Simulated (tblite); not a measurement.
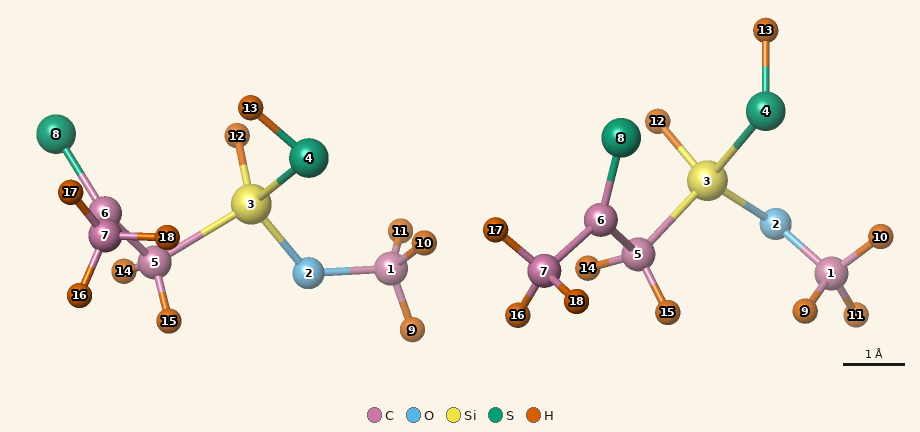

Two geometries of C₄H₁₀OS₂Si, drawn at one scale. One is the start of a relaxation, the other its converged end. A ball-and-stick model, seen at a tilt.

Theory: GFN2-xTB geometry optimisation, gas phase in tblite 0.8.0. 

> Which of the two is the end point?

The left one is the relaxed one. The atom that moves furthest after the best rigid fit is S8 (2.26 Å). Largest moves by element: S 2.26 Å, H 2.02 Å, O 1.07 Å, C 0.78 Å, Si 0.48 Å. Among the contacts that change: S4–S8 2.616 → 4.326 Å, Si3–S8 2.950 → 3.522 Å, C6–S8 1.458 → 1.632 Å, O2–Si3 1.683 → 1.610 Å. Bond angles that change, for instance: C1–O2–Si3 115.0° → 128.2°, Si3–S4–H13 108.7° → 96.9°, O2–Si3–C5 113.7° → 102.5°. Among other motions, groups turn about C1–O2 by about 130°, O2–Si3 by about 105°, Si3–S4 by about 80°. The energy falls by 2.405 eV in 168 geometry steps. The run took 1.9 s on 1 thread of Intel(R) Xeon(R) Platinum 8488C, with other jobs on the host.
